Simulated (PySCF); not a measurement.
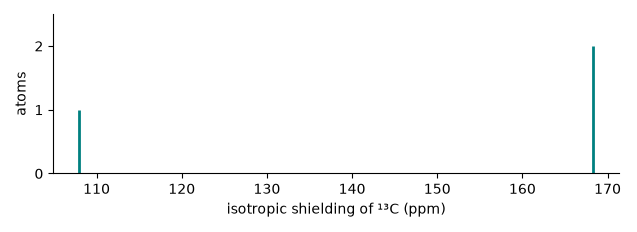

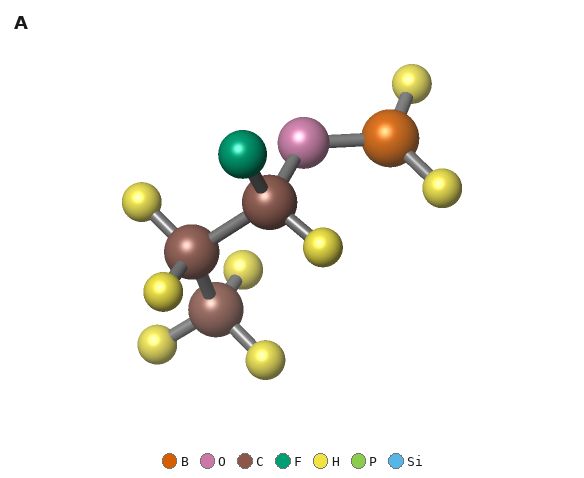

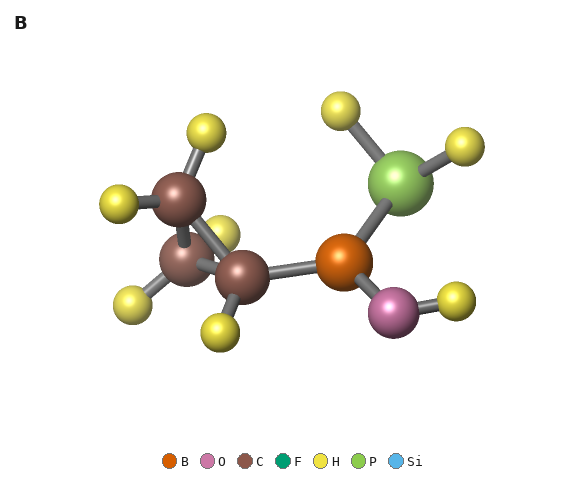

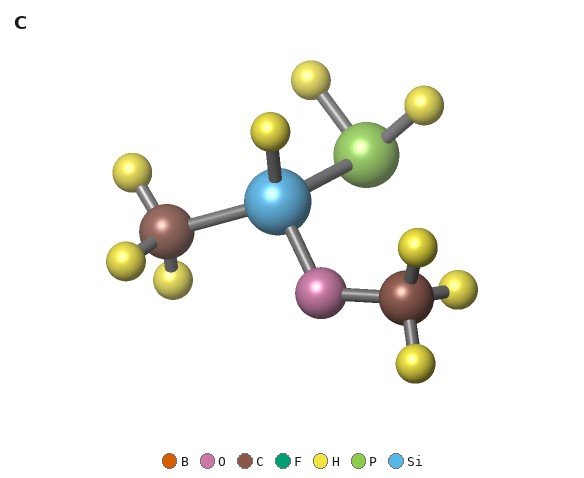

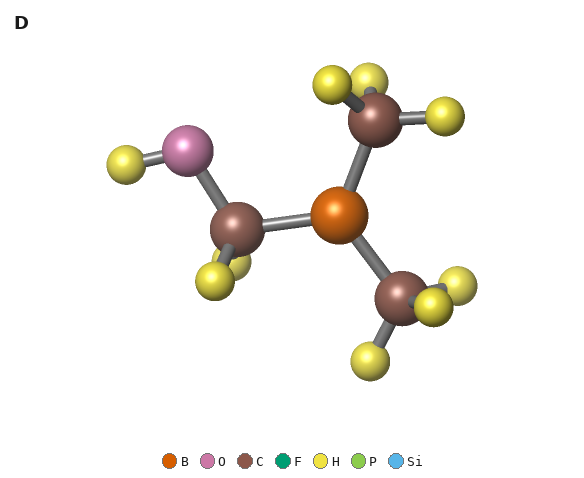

The sticks are computed shieldings of one of the molecules, for one fixed geometry (PBE0-D3(BJ)/def2-SVP) with near-equal lines merged to their mean. Low shielding means a high chemical shift. Method: GIAO PBE/pcSseg-1 NMR shielding, non-relativistic, gas phase (PySCF 2.14.0).

Question: Which molecule gives this pattern?

Answer: D, `CB(C)CO`. Its 3 C atoms give lines at 107.9, 168.3 (2 atoms) ppm.

Time and hardware: 4 timed runs behind this (PBE/pcSseg-1 NMR shielding; inputs of 14 atoms) needed 14 to 22 s of wall time each, on one thread of Arm Neoverse V1 or Arm Neoverse V2. The hosts were shared with other jobs.
